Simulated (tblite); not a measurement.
CH6Ge2O2: geometry relaxation (part 1 of 2)

CH6Ge2O2, multiplicity 3, SMILES C[O][Ge][O][GeH3], computed with GFN2-xTB geometry optimisation, gas phase (tblite 0.8.0).

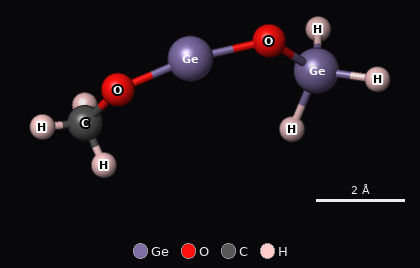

Figure 1. The structure as given in the input (ball-and-stick view, seen at a tilt). Sticks mark near contacts. Bond lengths as drawn: C–H 1.02 to 1.06 Å, C–O 1.39 Å, Ge–H 1.51 to 1.52 Å and Ge–O 1.84 to 1.87 Å.

### Input file
```
{"job": {"kind": "relax", "xc": "GFN2-xTB", "basis": "xTB"}, "charge": 0, "multiplicity": 3}
Ge    -0.224020    -0.280823    -0.882486
O      0.419481    -1.996276    -0.490438
Ge    -0.357515    -3.215314     0.652278
O     -0.738791     1.499408    -0.948483
C     -1.966989     1.979628    -0.519490
H     -1.213753    -2.460243     1.662280
H     -1.227382    -4.176528    -0.136744
H      0.707357    -3.994736     1.387167
H     -1.969305     1.984876     0.540784
H     -2.729332     1.378932    -0.847725
H     -2.095036     2.961416    -0.864364
```

The first line tells a small driver script what to run in tblite; the rest is the geometry in Å.

Launched with:
```bash
OMP_NUM_THREADS=1 python <driver script> task.json out
```

### What the program printed
```
step      E/eV     max force
  0    -465.00309    2.717
  1    -465.21839    1.599
  2    -465.35415    1.065
  3    -465.41466    0.689
  4    -465.44803    0.611
  5    -465.48139    0.412
  6    -465.49724    0.378
  7    -465.51547    0.408
  8    -465.53641    0.409
  9    -465.55063    0.397
 10    -465.56027    0.292
 11    -465.56958    0.371
 12    -465.58202    0.389
 13    -465.59976    0.512
 14    -465.61843    0.484
 15    -465.63125    0.264
 16    -465.63987    0.254
 17    -465.64755    0.250
 18    -465.65529    0.323
 19    -465.66382    0.279
 20    -465.67198    0.316
 21    -465.68003    0.297
 22    -465.68943    0.326
 23    -465.69935    0.329
 24    -465.70811    0.288
 25    -465.71618    0.222
 26    -465.72302    0.222
 27    -465.72840    0.305
 28    -465.73299    0.258
 29    -465.73768    0.163
 30    -465.74072    0.103
 31    -465.74188    0.072
 32    -465.74241    0.066
 33    -465.74297    0.072
 34    -465.74346    0.064
 35    -465.74380    0.046
 36    -465.74395    0.030
 37    -465.74405    0.030
 38    -465.74415    0.033
 39    -465.74431    0.048
 40    -465.74448    0.044
 41    -465.74463    0.033
 42    -465.74479    0.040
 43    -465.74501    0.062
 44    -465.74541    0.110
 45    -465.74608    0.150
 46    -465.74701    0.149
 47    -465.74793    0.087
 48    -465.74851    0.065
 49    -465.74894    0.068
 50    -465.74954    0.093
 51    -465.75029    0.101
 52    -465.75101    0.089
 53    -465.75165    0.068
 54    -465.75227    0.097
 55    -465.75297    0.106
 56    -465.75373    0.082
 57    -465.75434    0.066
 58    -465.75474    0.063
 59    -465.75510    0.089
 60    -465.75562    0.082
 61    -465.75656    0.074
 62    -465.75728    0.069
 63    -465.75801    0.089
 64    -465.75869    0.093
 65    -465.75933    0.069
 66    -465.75992    0.058
 67    -465.76061    0.074
 68    -465.76165    0.090
 69    -465.76326    0.102
 70    -465.76519    0.096
 71    -465.76707    0.075
 72    -465.76810    0.060
 73    -465.76777    0.125
 74    -465.76867    0.042
 75    -465.76885    0.040
 76    -465.76938    0.046
 77    -465.76960    0.046
 78    -465.76979    0.030
 79    -465.76985    0.023
 80    -465.76990    0.021
 81    -465.76997    0.036
 82    -465.77012    0.052
 83    -465.77039    0.063
 84    -465.77084    0.077
 85    -465.77154    0.084
 86    -465.77249    0.095
 87    -465.77357    0.108
 88    -465.77461    0.098
 89    -465.77520    0.054
 90    -465.77561    0.097
 91    -465.77612    0.055
 92    -465.77651    0.035
 93    -465.77706    0.050
 94    -465.77767    0.062
 95    -465.77843    0.114
 96    -465.77929    0.118
 97    -465.78079    0.096
 98    -465.78199    0.118
 99    -465.78225    0.099
100    -465.78246    0.193
101    -465.78361    0.072
102    -465.78402    0.042
103    -465.78459    0.065
104    -465.78514    0.152
105    -465.78587    0.082
106    -465.78670    0.061
107    -465.78762    0.077
108    -465.78880    0.123
109    -465.78971    0.161
110    -465.78949    0.252
111    -465.79143    0.103
112    -465.79226    0.069
113    -465.79079    0.345
114    -465.79361    0.033
115    -465.79407    0.038
116    -465.79265    0.271
117    -465.79477    0.039
118    -465.79509    0.039
119    -465.79545    0.148
120    -465.79595    0.052
121    -465.79617    0.041
122    -465.79655    0.058
123    -465.79673    0.045
124    -465.79704    0.036
125    -465.79741    0.033
126    -465.79752    0.071
127    -465.79755    0.069
128    -465.79781    0.033
129    -465.79789    0.030
130    -465.79816    0.029
131    -465.79821    0.032
132    -465.79837    0.026
133    -465.79850    0.028
134    -465.79863    0.033
135    -465.79875    0.033
136    -465.79886    0.023
137    -465.79887    0.046
138    -465.79895    0.020
139    -465.79898    0.014
140    -465.79903    0.012
141    -465.79906    0.015
142    -465.79910    0.018
143    -465.79917    0.020
144    -465.79928    0.026
145    -465.79944    0.028
146    -465.79965    0.042
147    -465.79978    0.055
148    -465.80003    0.084
149    -465.80042    0.049
150    -465.80090    0.028
151    -465.80132    0.050
152    -465.80172    0.073
153    -465.80226    0.087
154    -465.80260    0.124
155    -465.80394    0.090
156    -465.80461    0.085
157    -465.80579    0.078
158    -465.80617    0.079
159    -465.80659    0.075
160    -465.80762    0.088
161    -465.80818    0.089
162    -465.80902    0.060
163    -465.80936    0.034
164    -465.80947    0.054
165    -465.80960    0.046
166    -465.80975    0.031
167    -465.80981    0.024
168    -465.80987    0.020
169    -465.80992    0.021
170    -465.80999    0.018
171    -465.81004    0.015
172    -465.81009    0.017
173    -465.81016    0.020
174    -465.81028    0.029
175    -465.81045    0.033
176    -465.81065    0.030
177    -465.81085    0.033
178    -465.81104    0.037
179    -465.81107    0.048
180    -465.81140    0.046
181    -465.81158    0.042
182    -465.81094    0.111
183    -465.81203    0.039
184    -465.81220    0.030
185    -465.81235    0.041
186    -465.81247    0.023
187    -465.81256    0.021
188    -465.81285    0.024
189    -465.81303    0.036
190    -465.81333    0.048
191    -465.81362    0.043
192    -465.81386    0.067
193    -465.81422    0.041
194    -465.81454    0.037
195    -465.81448    0.121
196    -465.81526    0.054
197    -465.81568    0.042
198    -465.81602    0.105
199    -465.81696    0.062
200    -465.81775    0.059
201    -465.81775    0.059
202    -465.82161    0.089
203    -465.82315    0.154
204    -465.82503    0.052
205    -465.82599    0.225
206    -465.82777    0.148
207    -465.82639    0.261
208    -465.83049    0.135
209    -465.82631    0.464
210    -465.83123    0.137
211    -465.82768    0.253
212    -465.83295    0.064
213    -465.83305    0.121
214    -465.83407    0.066
215    -465.83454    0.093
216    -465.83584    0.046
217    -465.83613    0.183
218    -465.83794    0.048
219    -465.83838    0.125
220    -465.83937    0.104
221    -465.83891    0.139
222    -465.83988    0.084
223    -465.83754    0.267
224    -465.84044    0.027
225    -465.84059    0.041
226    -465.84078    0.027
227    -465.84085    0.034
228    -465.84092    0.021
229    -465.84095    0.013
230    -465.84096    0.004
```

### Trajectory as extended XYZ (Å, eV, eV/Å), 19 of the 27 frames kept, from step=0 to step=230
```
11
Properties=species:S:1:pos:R:3:forces:R:3 step=0 energy=-465.00309
Ge   -0.2240   -0.2808   -0.8825   -0.3130  -0.6690  -0.4640
O     0.4195   -1.9963   -0.4904    0.0670  -1.4560   1.1340
Ge   -0.3575   -3.2153    0.6523    0.0300   0.3430  -0.3560
O    -0.7388    1.4994   -0.9485    0.3980   1.3410  -0.3250
C    -1.9670    1.9796   -0.5195    1.7210  -0.1410   0.8190
H    -1.2138   -2.4602    1.6623    0.1570  -0.0910  -0.2240
H    -1.2274   -4.1765   -0.1367    0.1300   0.2340   0.0080
H     0.7074   -3.9947    1.3872    0.1180   0.2080  -0.1830
H    -1.9693    1.9849    0.5408   -0.1680   0.1920   1.3120
H    -2.7293    1.3789   -0.8477   -2.0950  -1.4130  -0.9970
H    -2.0950    2.9614   -0.8644   -0.0430   1.4530  -0.7230
11
Properties=species:S:1:pos:R:3:forces:R:3 step=9 energy=-465.55063
Ge   -0.2156   -0.4032   -1.0928    0.0310  -0.0710  -0.1890
O     0.4842   -2.1416   -0.3119   -0.2220   0.1240   0.1500
Ge   -0.3865   -3.2562    0.6797    0.1510   0.2910  -0.2240
O    -0.7289    1.5937   -0.9306    0.1300  -0.0870   0.0970
C    -1.9482    2.0190   -0.4847   -0.0510  -0.0480  -0.0190
H    -1.2126   -2.4723    1.6625   -0.0360  -0.1210   0.0570
H    -1.2385   -4.1620   -0.1675    0.0420   0.0170   0.0750
H     0.7589   -3.9544    1.3502   -0.0130  -0.0860   0.0230
H    -2.0128    2.0351    0.6061    0.0110   0.0620   0.1100
H    -2.7536    1.3927   -0.8820   -0.1970  -0.0600  -0.0510
H    -2.1418    3.0295   -0.8761    0.1560  -0.0210  -0.0280
11
Properties=species:S:1:pos:R:3:forces:R:3 step=27 energy=-465.72840
Ge   -0.3405   -0.4330   -1.4669    0.0470  -0.1250   0.0950
O     0.2490   -1.7794   -0.1496   -0.1280  -0.0380   0.0360
Ge   -0.4167   -3.1072    0.7189    0.0240   0.1910  -0.2370
O    -0.6776    1.2940   -0.6669   -0.0750  -0.0340  -0.0760
C    -1.8926    1.9174   -0.4774    0.0120   0.0240   0.0650
H    -1.3062   -2.6388    1.8385    0.0020  -0.0420  -0.0580
H    -1.1358   -4.0344   -0.2293   -0.0720   0.0360   0.0560
H     0.8153   -3.8152    1.1974    0.1010   0.0260   0.0730
H    -2.0571    2.0133    0.6032   -0.0950   0.0060   0.0420
H    -2.7505    1.3490   -0.8794    0.1990   0.0550   0.0520
H    -1.8827    2.9146   -0.9359   -0.0150  -0.0990  -0.0460
11
Properties=species:S:1:pos:R:3:forces:R:3 step=36 energy=-465.74395
Ge   -0.3631   -0.4621   -1.4710    0.0110   0.0190  -0.0100
O     0.1999   -1.7303   -0.1379   -0.0010  -0.0110  -0.0050
Ge   -0.4153   -3.0880    0.7036   -0.0170   0.0040  -0.0170
O    -0.6686    1.2595   -0.6430   -0.0140  -0.0100   0.0110
C    -1.8734    1.8998   -0.4668   -0.0130   0.0010   0.0010
H    -1.3164   -2.6623    1.8289   -0.0160   0.0020  -0.0080
H    -1.1565   -4.0056   -0.2353    0.0080   0.0020   0.0180
H     0.8430   -3.7524    1.1877    0.0100   0.0070   0.0060
H    -2.0712    2.0099    0.6083    0.0290   0.0030   0.0100
H    -2.7195    1.3280   -0.8742    0.0120  -0.0070   0.0000
H    -1.8543    2.8839   -0.9476   -0.0090  -0.0090  -0.0060
11
Properties=species:S:1:pos:R:3:forces:R:3 step=54 energy=-465.75227
Ge   -0.2779   -0.4064   -1.5324   -0.0290   0.0010  -0.0020
O     0.1814   -1.7604   -0.2455    0.0090  -0.0050  -0.0090
Ge   -0.4627   -3.0559    0.6637   -0.0340  -0.0260  -0.0260
O    -0.6436    1.2421   -0.5835    0.0300  -0.0120   0.0130
C    -1.8623    1.8592   -0.4334    0.0150  -0.0150   0.0060
H    -1.4077   -2.5799    1.7343   -0.0160   0.0030  -0.0320
H    -1.1350   -4.0945   -0.2080    0.0440   0.0780   0.0370
H     0.8108   -3.6078    1.2437    0.0150  -0.0330   0.0190
H    -1.9994    2.0702    0.6380    0.0020   0.0110  -0.0200
H    -2.7013    1.2131   -0.7293    0.0030   0.0490   0.0100
H    -1.8976    2.8005   -0.9948   -0.0400  -0.0500   0.0040
11
Properties=species:S:1:pos:R:3:forces:R:3 step=63 energy=-465.75801
Ge   -0.2645   -0.3850   -1.5621    0.0010   0.0010   0.0140
O     0.1971   -1.7969   -0.3440    0.0470   0.0200   0.0440
Ge   -0.4807   -3.0252    0.6333   -0.0800   0.0110  -0.0380
O    -0.6118    1.2366   -0.5382   -0.0090  -0.0520  -0.0340
C    -1.8466    1.8207   -0.3942    0.0190  -0.0160  -0.0130
H    -1.4974   -2.4827    1.6051    0.0330  -0.0200  -0.0230
H    -1.0925   -4.1222   -0.2017    0.0150   0.0230   0.0080
H     0.7628   -3.5206    1.3220    0.0030   0.0020   0.0110
H    -1.9370    2.1421    0.6538    0.0200   0.0190   0.0030
H    -2.6693    1.1181   -0.5770   -0.0440  -0.0050   0.0220
H    -1.9553    2.6956   -1.0443   -0.0050   0.0180   0.0060
11
Properties=species:S:1:pos:R:3:forces:R:3 step=81 energy=-465.76997
Ge   -0.2809   -0.4385   -1.5849   -0.0020   0.0070  -0.0010
O     0.3142   -1.7817   -0.3477    0.0080   0.0120   0.0030
Ge   -0.4873   -2.9677    0.5890   -0.0320   0.0070   0.0150
O    -0.6303    1.1491   -0.5421    0.0000   0.0240  -0.0080
C    -1.8449    1.7629   -0.3501    0.0100   0.0070  -0.0030
H    -1.5927   -2.3718    1.4174    0.0040  -0.0250  -0.0050
H    -1.0170   -4.0731   -0.2831   -0.0020   0.0020  -0.0020
H     0.6522   -3.4563    1.4410    0.0100  -0.0070   0.0010
H    -1.7926    2.2542    0.6328    0.0120  -0.0030   0.0040
H    -2.6873    1.0615   -0.3195    0.0010  -0.0140   0.0020
H    -2.0288    2.5416   -1.1000   -0.0080  -0.0130  -0.0070
```

Run time: the GFN2-xTB geometry optimisation behind this (11 atoms in its input) needed 3.5 s of wall time on one thread of Arm Neoverse V1. The host was shared with other jobs, which can slow a run.
